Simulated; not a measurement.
**CH6O3Si: molecular dynamics**

Purpose: to follow the molecule's vibrations and see whether its bonds hold. The start is relaxed first. Runs: 150 steps of 0.5 fs at constant energy, with velocities drawn for 100 K; 150 steps of 1 fs at constant energy, with velocities drawn for 400 K. SMILES of the start: CO[SiH](O)O.

All numbers below are computed with an electronic-structure code (RKS B3LYP-D4/6-31G).

### 1 The structure to begin with

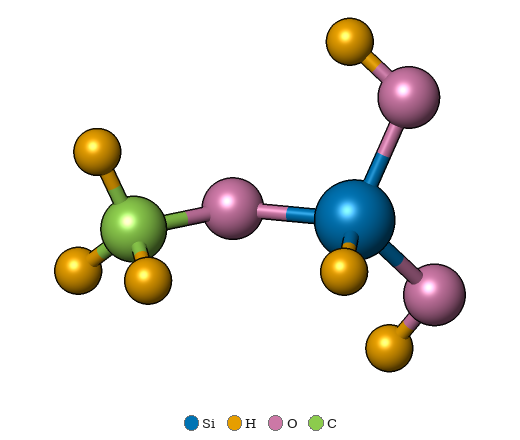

Start, viewed from a chosen angle; silicon blue, hydrogen amber, oxygen pink, carbon green.

As a file:

```xyz
11

Si    0.0000    0.0000    0.0000
H     0.0000    0.0000    1.4600
O     1.5842    0.0000   -0.5594
H     1.9006   -0.9521   -0.6761
O    -0.7913    1.3709   -0.5594
H    -1.7491    1.1401   -0.7818
O    -0.7913   -1.3709   -0.5594
C    -1.5365   -2.2685    0.2501
H    -1.2251   -2.1576    1.3097
H    -2.6187   -2.0400    0.1571
H    -1.3490   -3.3106   -0.0830
```

### 2 Relaxing the start

input.yaml reads:

```yaml
crystal:
  periodic: [false, false, false]
  atoms:
    - { symbol: Si, position_ang: [0.0, 0.0, 0.0] }
    - { symbol: H, position_ang: [0.0, 0.0, 1.46] }
    - { symbol: O, position_ang: [1.5842, 0.0, -0.5594] }
    - { symbol: H, position_ang: [1.9006, -0.9521, -0.6761] }
    - { symbol: O, position_ang: [-0.7913, 1.3709, -0.5594] }
    - { symbol: H, position_ang: [-1.7491, 1.1401, -0.7818] }
    - { symbol: O, position_ang: [-0.7913, -1.3709, -0.5594] }
    - { symbol: C, position_ang: [-1.5365, -2.2685, 0.2501] }
    - { symbol: H, position_ang: [-1.2251, -2.1576, 1.3097] }
    - { symbol: H, position_ang: [-2.6187, -2.04, 0.1571] }
    - { symbol: H, position_ang: [-1.349, -3.3106, -0.083] }
basis:
  gaussian: { orbitals: "6-31G" }
hamiltonian:
  xc: b3lyp
  dispersion: d4
relax:
  f_tol: 0.02
  max_steps: 40
```

On the command line:

```console
$ dft run input.yaml --threads 1 --pin off --max-ram 2048MiB --backend cpu --events-out ev --progress --plain --runs-dir out
```

Standard output (excerpt; [...] marks lines left out):

```text
Warning: RAYON_NUM_THREADS=1 ignored (pool sized by the plan → 1); use --threads N
[...]
Functional definition: B3LYP
[...]
770 factors; integrals over basis functions are off by at most 1.8e-4 eV
[...]
mean field -15152.08571443 eV, -556.8288795529 hartree, gradient 1.5e-5 eV, S^2 0.000000; 0 other end points of the search recorded, 0 dependent functions left out
[...]
reference -15152.08594245 eV, -556.8288879322 hartree; 25, 25 occupied and 36, 36 virtual orbitals, 770 factors
relax step   1: F+E_penalty+E_count = -15152.40538069 eV  Δ(F+E_penalty+E_count) = +0.000e0 eV  max|allowed force component| = 2.124e0 eV/Å  Δτ_max = 0.0000 Å  (27 SCF iters, accepted)
[...]
relax step   3: F+E_penalty+E_count = -15152.75874412 eV  Δ(F+E_penalty+E_count) = -1.027e-1 eV  max|allowed force component| = 3.628e-1 eV/Å  Δτ_max = 0.1506 Å  (30 SCF iters, accepted)
[...]
relax step   5: F+E_penalty+E_count = -15152.90161282 eV  Δ(F+E_penalty+E_count) = -5.099e-2 eV  max|allowed force component| = 4.960e-1 eV/Å  Δτ_max = 0.2000 Å  (27 SCF iters, accepted)
[...]
relax step   7: F+E_penalty+E_count = -15152.97168548 eV  Δ(F+E_penalty+E_count) = -2.159e-2 eV  max|allowed force component| = 2.238e-1 eV/Å  Δτ_max = 0.2000 Å  (35 SCF iters, accepted)
[...]
relax step   9: F+E_penalty+E_count = -15152.97959372 eV  Δ(F+E_penalty+E_count) = -5.002e-3 eV  max|allowed force component| = 7.426e-2 eV/Å  Δτ_max = 0.1562 Å  (29 SCF iters, accepted)
[...]
relax step  10: F+E_penalty+E_count = -15152.98056848 eV  Δ(F+E_penalty+E_count) = -9.748e-4 eV  max|allowed force component| = 1.166e-2 eV/Å  Δτ_max = 0.0378 Å  (30 SCF iters, accepted)
[...]
```

### 3 More of the same log: start relaxed

The log, continued (excerpt; [...] marks lines left out):

```text
770 factors; integrals over basis functions are off by at most 1.8e-4 eV
mean field -15152.66364947 eV, -556.8501182738 hartree, gradient 1.6e-5 eV, S^2 0.000000; 0 other end points of the search recorded, 0 dependent functions left out
[...]
reference -15152.66388183 eV, -556.8501268128 hartree; 25, 25 occupied and 36, 36 virtual orbitals, 770 factors
relax step  11: F+E_penalty+E_count = -15152.98080100 eV  Δ(F+E_penalty+E_count) = -2.325e-4 eV  max|allowed force component| = 8.317e-2 eV/Å  Δτ_max = 0.0507 Å  (29 SCF iters, accepted)
[...]
relax step  16: F+E_penalty+E_count = -15152.98285353 eV  Δ(F+E_penalty+E_count) = -3.249e-4 eV  max|allowed force component| = 2.282e-2 eV/Å  Δτ_max = 0.0388 Å  (29 SCF iters, accepted)
[...]
Atom 1 at     0.250191     0.247727     1.663920 Å, force    -0.001679    -0.000285    -0.002720 eV/Å
Atom 2 at     1.509979     0.129919    -0.647901 Å, force    -0.000002    -0.005241    -0.009706 eV/Å
Atom 3 at     1.844235    -0.561879    -1.241329 Å, force     0.000806     0.003711     0.000492 eV/Å
Atom 4 at    -1.159472     1.012819    -0.284582 Å, force     0.012261    -0.010145    -0.001509 eV/Å
Atom 5 at    -1.343511     1.258572    -1.203958 Å, force    -0.001092     0.000781     0.000068 eV/Å
Atom 6 at    -0.373589    -1.695411    -0.083580 Å, force    -0.016894     0.006739     0.012683 eV/Å
Atom 7 at    -1.608514    -2.345196     0.311424 Å, force     0.016514    -0.002764    -0.018512 eV/Å
Atom 8 at    -1.700955    -2.389142     1.403922 Å, force     0.001830     0.006809    -0.000414 eV/Å
Atom 9 at    -2.478179    -1.820785    -0.101071 Å, force     0.000867    -0.001068     0.005189 eV/Å
Atom 10 at    -1.576098    -3.361373    -0.084295 Å, force    -0.001148     0.002397     0.000238 eV/Å
Dipole moment:    -0.273241    -0.338859    -0.216273 e Å
```

Run time: 22 s. Hardware: 1 thread of AMD EPYC 9R45 (Zen 5), shared host; peak memory 0.16 GiB.

Relaxation path:

```csv
step,energy from step 1 (eV),largest force component (eV/Å)
1,0.0000,2.1238
2,-0.2507,1.1722
3,-0.3534,0.3628
4,-0.4452,0.5254
5,-0.4962,0.4960
6,-0.5447,0.3801
7,-0.5663,0.2238
8,-0.5692,0.0814
9,-0.5742,0.0743
10,-0.5752,0.0117
11,-0.5754,0.0832
12,-0.5758,0.0641
13,-0.5762,0.0902
14,-0.5767,0.0738
15,-0.5771,0.0454
16,-0.5775,0.0228
17,-0.5775,0.0185
```

Step 1 is the start.

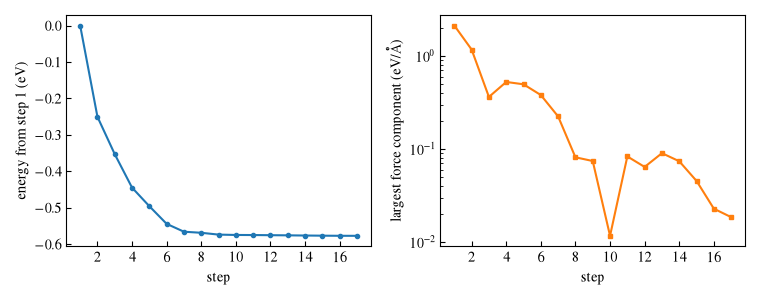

Energy and largest force along the relaxation.

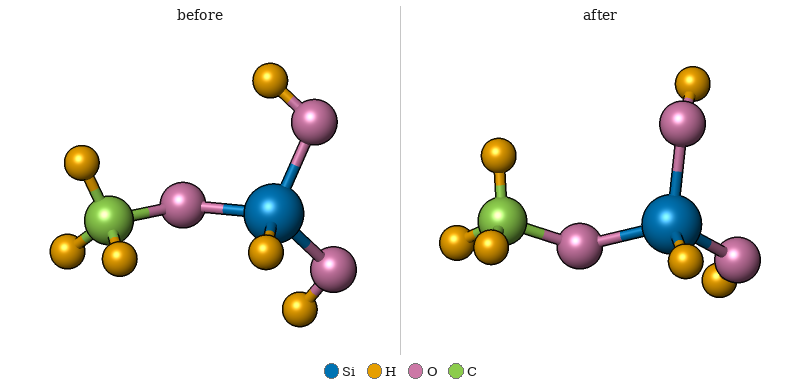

Before and after, at one scale.

After: Bond lengths: Si1–H2 1.484 Å, Si1–O3 1.704 Å, O3–H4 0.971 Å, Si1–O5 1.705 Å, O5–H6 0.969 Å, Si1–O7 1.716 Å, O7–C8 1.450 Å, C8–H9 1.097 Å, C8–H10 1.096 Å, C8–H11 1.091 Å. Angles (14 of 15 angles, heavy atoms first): O3–Si1–O5 112.6°, O3–Si1–O7 103.3°, O5–Si1–O7 111.5°, Si1–O7–C8 126.3°, H2–Si1–O3 111.3°, H2–Si1–O5 104.4°, H2–Si1–O7 114.0°, Si1–O3–H4 121.7°, Si1–O5–H6 125.4°, O7–C8–H9 111.2°, O7–C8–H10 111.0°, O7–C8–H11 107.1°, H9–C8–H10 109.1°, H9–C8–H11 109.0°.

### 4 Run 1

150 steps of 0.5 fs at constant energy, with velocities drawn for 100 K, from the relaxed start.

input.yaml reads:

```yaml
crystal:
  periodic: [false, false, false]
  atoms:
    - { symbol: Si, position_ang: [0.059713, -0.063951, 0.225252] }
    - { symbol: H, position_ang: [0.250191, 0.247727, 1.66392] }
    - { symbol: O, position_ang: [1.509979, 0.129919, -0.647901] }
    - { symbol: H, position_ang: [1.844235, -0.561879, -1.241329] }
    - { symbol: O, position_ang: [-1.159472, 1.012819, -0.284582] }
    - { symbol: H, position_ang: [-1.343511, 1.258572, -1.203958] }
    - { symbol: O, position_ang: [-0.373589, -1.695411, -0.08358] }
    - { symbol: C, position_ang: [-1.608514, -2.345196, 0.311424] }
    - { symbol: H, position_ang: [-1.700955, -2.389142, 1.403922] }
    - { symbol: H, position_ang: [-2.478179, -1.820785, -0.101071] }
    - { symbol: H, position_ang: [-1.576098, -3.361373, -0.084295] }
basis:
  gaussian: { orbitals: "6-31G" }
hamiltonian:
  xc: b3lyp
  dispersion: d4
md:
  timestep: 0.5
  n_steps: 150
  ensemble: nve
  temperature: 100.0
  initial_velocities: maxwell_boltzmann
  seed: 298646
```

On the command line:

```console
$ dft run input.yaml --threads 1 --pin off --max-ram 2048MiB --backend cpu --events-out ev --progress --plain --runs-dir out
```

Standard output (excerpt; [...] marks lines left out):

```text
Warning: RAYON_NUM_THREADS=1 ignored (pool sized by the plan → 1); use --threads N
[...]
[... 1 set-up line as earlier in the session ...]
[...]
768 factors; integrals over basis functions are off by at most 1.6e-4 eV
[...]
mean field -15152.66431264 eV, -556.8501426449 hartree, gradient 8.4e-6 eV, S^2 0.000000; 0 other end points of the search recorded, 0 dependent functions left out
[...]
reference -15152.66454402 eV, -556.8501511478 hartree; 25, 25 occupied and 36, 36 virtual orbitals, 768 factors
md step     0: t =     0.00 fs  T =   100.0 K  F+E_penalty+E_count = -15152.98283941 eV  E_kin = 0.116334 eV  conserved = -15152.86650541 eV  (26 SCF iters)
[...]
md step    18: t =     9.00 fs  T =    49.2 K  F+E_penalty+E_count = -15152.92346210 eV  E_kin = 0.057186 eV  conserved = -15152.86627580 eV  (25 SCF iters)
[...]
md step    36: t =    18.00 fs  T =    59.5 K  F+E_penalty+E_count = -15152.93556926 eV  E_kin = 0.069266 eV  conserved = -15152.86630368 eV  (26 SCF iters)
[...]
md step    54: t =    27.00 fs  T =    52.6 K  F+E_penalty+E_count = -15152.92751693 eV  E_kin = 0.061141 eV  conserved = -15152.86637633 eV  (25 SCF iters)
[...]
md step    72: t =    36.00 fs  T =    28.6 K  F+E_penalty+E_count = -15152.89944712 eV  E_kin = 0.033277 eV  conserved = -15152.86616991 eV  (25 SCF iters)
md step    73: t =    36.50 fs  T =    27.1 K  F+E_penalty+E_count = -15152.89762582 eV  E_kin = 0.031549 eV  conserved = -15152.86607718 eV  (25 SCF iters)
md step    74: t =    37.00 fs  T =    27.2 K  F+E_penalty+E_count = -15152.89769400 eV  E_kin = 0.031657 eV  conserved = -15152.86603711 eV  (25 SCF iters)
```

### 5 The output, continued: dynamics from the start

Output, continued (excerpt; [...] marks lines left out):

```text
md step    75: t =    37.50 fs  T =    29.4 K  F+E_penalty+E_count = -15152.90025729 eV  E_kin = 0.034171 eV  conserved = -15152.86608679 eV  (24 SCF iters)
[...]
md step    94: t =    47.00 fs  T =    43.9 K  F+E_penalty+E_count = -15152.91732228 eV  E_kin = 0.051095 eV  conserved = -15152.86622688 eV  (24 SCF iters)
[...]
md step   113: t =    56.50 fs  T =    60.4 K  F+E_penalty+E_count = -15152.93653074 eV  E_kin = 0.070217 eV  conserved = -15152.86631337 eV  (24 SCF iters)
[...]
md step   132: t =    66.00 fs  T =    50.6 K  F+E_penalty+E_count = -15152.92509504 eV  E_kin = 0.058825 eV  conserved = -15152.86626954 eV  (24 SCF iters)
[...]
md step   149: t =    74.50 fs  T =    74.0 K  F+E_penalty+E_count = -15152.95248025 eV  E_kin = 0.086044 eV  conserved = -15152.86643613 eV  (24 SCF iters)
[...]
Atom 1 at     0.105755     0.165187     1.703845 Å, force     0.099049     0.014535     0.043255 eV/Å
Atom 2 at     1.474415     0.111599    -0.671223 Å, force    -0.256198    -0.067798     0.289255 eV/Å
Atom 3 at     1.832725    -0.687315    -1.096625 Å, force     0.063721     0.021523    -0.022604 eV/Å
Atom 4 at    -1.089766     1.119180    -0.288965 Å, force    -0.027238    -0.024800    -0.453522 eV/Å
Atom 5 at    -1.163863     1.364107    -1.236153 Å, force     0.004022    -0.055019     0.441372 eV/Å
Atom 6 at    -0.392658    -1.686832    -0.117501 Å, force    -0.317580    -0.315030    -0.136417 eV/Å
Atom 7 at    -1.559090    -2.435819     0.333200 Å, force     0.233945     0.328938     0.222081 eV/Å
Atom 8 at    -1.689239    -2.292944     1.409710 Å, force    -0.119400    -0.067426     0.154260 eV/Å
Atom 9 at    -2.468741    -2.107799    -0.176185 Å, force     0.004169     0.061176    -0.121144 eV/Å
Atom 10 at    -1.393040    -3.493798     0.138709 Å, force     0.141115    -0.026425    -0.123344 eV/Å
Dipole moment:    -0.239978    -0.435836    -0.082517 e Å
```

It took 2.9 min on 1 thread of AMD EPYC 9R45 (Zen 5), shared host; peak memory 0.15 GiB.

### 6 Frames and traces

One step in 8; energies are changes from step 0:

```csv
time (fs),T (K),potential energy change (meV/atom),total energy change (meV/atom)
0.0,100,0.0,0.00
4.0,73,2.8,0.02
8.0,46,5.7,0.03
12.0,55,4.8,0.03
16.0,62,4.1,0.03
20.0,47,5.6,0.04
24.0,37,6.7,0.05
28.0,46,5.8,0.04
32.0,42,6.2,0.03
36.0,29,7.6,0.03
40.0,38,6.6,0.03
44.0,55,4.8,0.01
48.0,47,5.6,0.01
52.0,46,5.7,0.02
56.0,58,4.5,0.02
60.0,57,4.6,0.03
64.0,47,5.6,0.03
68.0,47,5.6,0.05
72.0,60,4.3,0.05
75.0,72,3.0,0.01
```

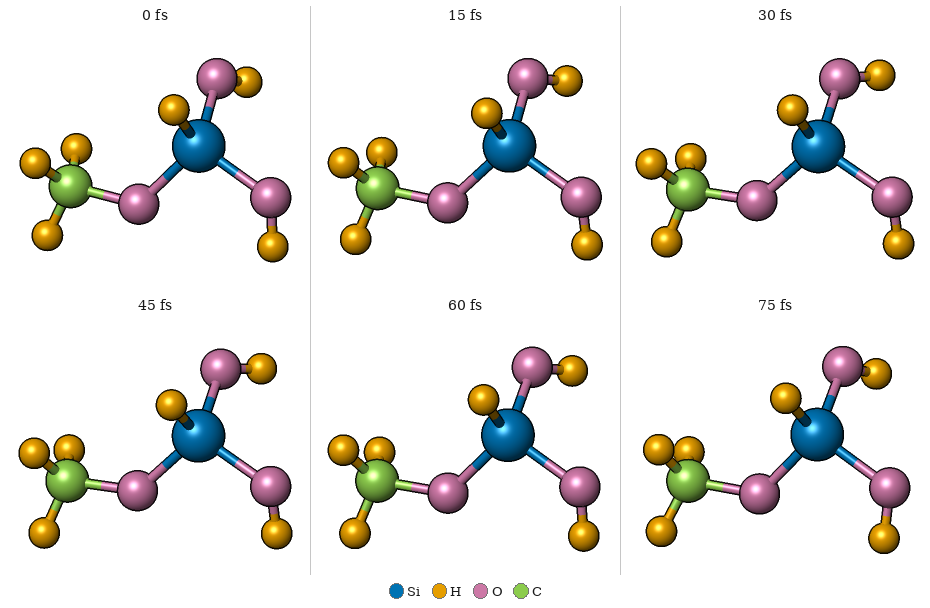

The system at six times, viewed from a chosen angle. Sticks join atoms within a bonding distance in each frame.

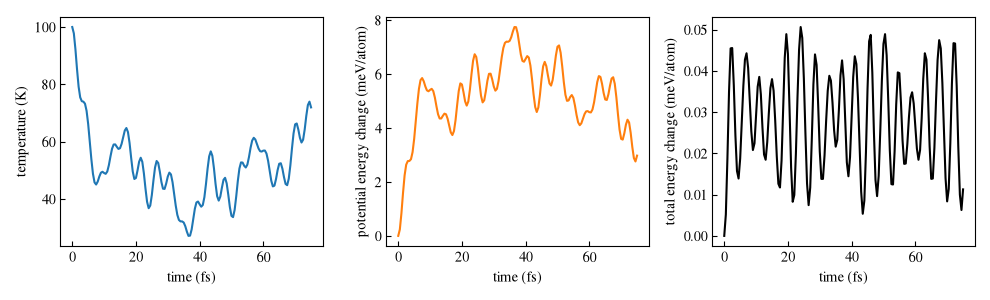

Traces against time; each panel has its own scale.

### 7 Frames from the trajectory

Positions (Å) and forces (eV/Å):

```xyz
11
time_fs=9.5 T=49 dE=0.0590
Si    0.065   -0.053    0.220   -0.039   -0.599    0.449
H     0.354    0.233    1.655   -0.213    0.037   -0.090
O     1.510    0.138   -0.643    0.211   -0.008   -0.313
H     1.848   -0.515   -1.278   -0.049    0.051    0.051
O    -1.153    1.021   -0.289    0.081   -0.070    0.361
H    -1.208    1.341   -1.194   -0.165    0.228   -0.453
O    -0.387   -1.693   -0.083   -0.507   -0.028    0.474
C    -1.630   -2.389    0.327    0.906    0.054   -0.284
H    -1.768   -2.451    1.417    0.217    0.211   -0.157
H    -2.485   -1.915   -0.135   -0.384    0.265   -0.082
H    -1.521   -3.393   -0.076   -0.059   -0.143    0.045
11
time_fs=19.0 T=50 dE=0.0591
Si    0.068   -0.059    0.223   -0.428   -0.404   -0.202
H     0.315    0.253    1.647   -0.033   -0.022    0.137
O     1.517    0.147   -0.650   -0.007   -0.149   -0.134
H     1.840   -0.477   -1.323   -0.087    0.075    0.125
O    -1.145    1.034   -0.299    0.258   -0.483    0.842
H    -1.159    1.447   -1.157   -0.093    0.373   -0.806
O    -0.422   -1.690   -0.063    0.362    0.335   -0.275
C    -1.616   -2.417    0.309    0.512    0.270    0.997
H    -1.708   -2.388    1.410   -0.125   -0.241   -0.207
H    -2.505   -1.976   -0.109   -0.467    0.274   -0.402
H    -1.514   -3.450   -0.022    0.109   -0.027   -0.075
11
time_fs=28.0 T=46 dE=0.0633
Si    0.062   -0.074    0.224   -0.257    0.535   -0.196
H     0.239    0.243    1.669    0.116   -0.107   -0.083
O     1.521    0.153   -0.657   -0.283   -0.273    0.098
H     1.813   -0.461   -1.355   -0.062    0.080    0.168
O    -1.129    1.044   -0.306    0.236   -0.709    1.018
H    -1.153    1.523   -1.125    0.001    0.424   -0.896
O    -0.441   -1.675   -0.053    0.602    0.117   -0.281
C    -1.598   -2.423    0.315   -0.109   -0.364    0.604
H    -1.734   -2.439    1.413   -0.040    0.100   -0.261
H    -2.491   -2.026   -0.159   -0.275    0.169   -0.085
H    -1.454   -3.456   -0.011    0.071    0.028   -0.087
11
time_fs=37.5 T=29 dE=0.0826
Si    0.050   -0.076    0.218    0.327    0.690    0.319
H     0.243    0.171    1.674    0.062    0.065   -0.076
O     1.508    0.152   -0.655   -0.154   -0.254   -0.059
H     1.784   -0.466   -1.357   -0.011    0.100    0.173
O    -1.106    1.048   -0.305   -0.144   -0.393    0.877
H    -1.113    1.532   -1.120   -0.017    0.492   -0.899
O    -0.434   -1.656   -0.055   -0.255   -0.750    0.006
C    -1.596   -2.438    0.330    0.100    0.165   -0.542
H    -1.794   -2.445    1.413    0.271    0.056   -0.122
H    -2.485   -2.055   -0.190    0.054   -0.060    0.095
H    -1.368   -3.441   -0.035   -0.233   -0.111    0.227
11
time_fs=47.0 T=44 dE=0.0655
Si    0.046   -0.062    0.220    0.108   -0.524    0.365
H     0.298    0.154    1.659   -0.072    0.144    0.161
O     1.485    0.142   -0.649    0.285   -0.136   -0.356
H     1.791   -0.485   -1.326   -0.008    0.079    0.126
O    -1.094    1.061   -0.304   -0.344    0.038    0.448
H    -1.062    1.509   -1.148   -0.077    0.337   -0.580
O    -0.435   -1.671   -0.061    0.151   -0.175   -0.447
C    -1.584   -2.448    0.318   -0.341    0.159    0.122
H    -1.710   -2.393    1.403   -0.239   -0.008    0.107
H    -2.507   -2.088   -0.185    0.420   -0.123    0.211
H    -1.415   -3.499    0.059    0.117    0.209   -0.159
11
time_fs=56.0 T=58 dE=0.0493
Si    0.047   -0.060    0.234   -0.382   -0.391    0.061
H     0.290    0.223    1.681   -0.140   -0.083   -0.131
O     1.473    0.131   -0.654    0.364   -0.051   -0.261
H     1.830   -0.519   -1.281   -0.075    0.037    0.110
O    -1.098    1.089   -0.306    0.055   -0.314    0.553
H    -1.064    1.491   -1.179   -0.050    0.186   -0.441
O    -0.429   -1.693   -0.085    0.484    0.643   -0.076
C    -1.574   -2.449    0.326   -0.696    0.104   -0.360
H    -1.739   -2.366    1.398   -0.033   -0.060    0.359
H    -2.499   -2.099   -0.187    0.485   -0.176    0.171
H    -1.392   -3.497    0.066   -0.012    0.106    0.016
11
time_fs=65.5 T=52 dE=0.0555
Si    0.038   -0.068    0.245   -0.269    0.455   -0.686
H     0.191    0.249    1.687    0.026   -0.139    0.059
O     1.474    0.121   -0.667   -0.026    0.021    0.161
H     1.852   -0.591   -1.209   -0.076   -0.010    0.075
O    -1.102    1.114   -0.303    0.330   -0.432    0.246
H    -1.108    1.449   -1.216   -0.007   -0.059    0.011
O    -0.403   -1.689   -0.113   -0.378   -0.051    0.553
C    -1.579   -2.447    0.345    0.282    0.170   -1.058
H    -1.764   -2.382    1.414    0.098    0.210    0.291
H    -2.462   -2.104   -0.221    0.134   -0.094    0.273
H    -1.360   -3.480    0.076   -0.113   -0.070    0.074
11
time_fs=75.0 T=72 dE=0.0327
Si    0.022   -0.065    0.240    0.174    0.130   -0.293
H     0.106    0.165    1.704    0.099    0.015    0.043
O     1.474    0.112   -0.671   -0.256   -0.068    0.289
H     1.833   -0.687   -1.097    0.064    0.021   -0.023
O    -1.090    1.119   -0.289   -0.027   -0.025   -0.454
H    -1.164    1.364   -1.236    0.004   -0.055    0.441
O    -0.393   -1.687   -0.117   -0.318   -0.315   -0.136
C    -1.559   -2.436    0.333    0.234    0.329    0.222
H    -1.689   -2.293    1.410   -0.119   -0.067    0.154
H    -2.469   -2.108   -0.176    0.004    0.061   -0.121
H    -1.393   -3.494    0.139    0.141   -0.026   -0.123
```

On run 1: The temperature starts at 100 K and averages 51 K in the second half, where it ranges from 29 to 74 K. About half is expected from a start at a minimum: kinetic energy passes into potential energy until both shares match. The total energy strays from its start by at most 0.05 meV/atom, 0.9 % of the mean kinetic energy, so a step of 0.5 fs is short enough over this time. The bonding pattern survives the run.

### 8 Run 2

150 steps of 1 fs at constant energy, with velocities drawn for 400 K, from the relaxed start.

Changes to input.yaml since step 4:

```diff
@@ -20,7 +20,7 @@
 md:
-  timestep: 0.5
+  timestep: 1.0
   n_steps: 150
   ensemble: nve
-  temperature: 100.0
+  temperature: 400.0
   initial_velocities: maxwell_boltzmann
-  seed: 298646
+  seed: 584679
```

On the command line:

```console
$ dft run input.yaml --threads 1 --pin off --max-ram 2048MiB --backend cpu --events-out ev --progress --plain --runs-dir out
```

Standard output (excerpt; [...] marks lines left out):

```text
Warning: RAYON_NUM_THREADS=1 ignored (pool sized by the plan → 1); use --threads N
[...]
[... 1 set-up line as earlier in the session ...]
[...]
768 factors; integrals over basis functions are off by at most 1.6e-4 eV
[...]
mean field -15152.66431264 eV, -556.8501426449 hartree, gradient 8.4e-6 eV, S^2 0.000000; 0 other end points of the search recorded, 0 dependent functions left out
[...]
reference -15152.66454402 eV, -556.8501511478 hartree; 25, 25 occupied and 36, 36 virtual orbitals, 768 factors
md step     0: t =     0.00 fs  T =   400.0 K  F+E_penalty+E_count = -15152.98283941 eV  E_kin = 0.465336 eV  conserved = -15152.51750341 eV  (26 SCF iters)
[...]
md step    19: t =    19.00 fs  T =   184.1 K  F+E_penalty+E_count = -15152.72498137 eV  E_kin = 0.214226 eV  conserved = -15152.51075562 eV  (29 SCF iters, 3 dispersion substeps)
[...]
md step    38: t =    38.00 fs  T =   195.5 K  F+E_penalty+E_count = -15152.74131764 eV  E_kin = 0.227412 eV  conserved = -15152.51390537 eV  (32 SCF iters, 3 dispersion substeps)
[...]
md step    57: t =    57.00 fs  T =   194.7 K  F+E_penalty+E_count = -15152.74102448 eV  E_kin = 0.226482 eV  conserved = -15152.51454280 eV  (30 SCF iters, 3 dispersion substeps)
[...]
md step    74: t =    74.00 fs  T =   205.3 K  F+E_penalty+E_count = -15152.75486331 eV  E_kin = 0.238836 eV  conserved = -15152.51602748 eV  (29 SCF iters, 3 dispersion substeps)
md step    75: t =    75.00 fs  T =   178.8 K  F+E_penalty+E_count = -15152.72116737 eV  E_kin = 0.208023 eV  conserved = -15152.51314396 eV  (30 SCF iters, 3 dispersion substeps)
```

[end of part 1 of 2]
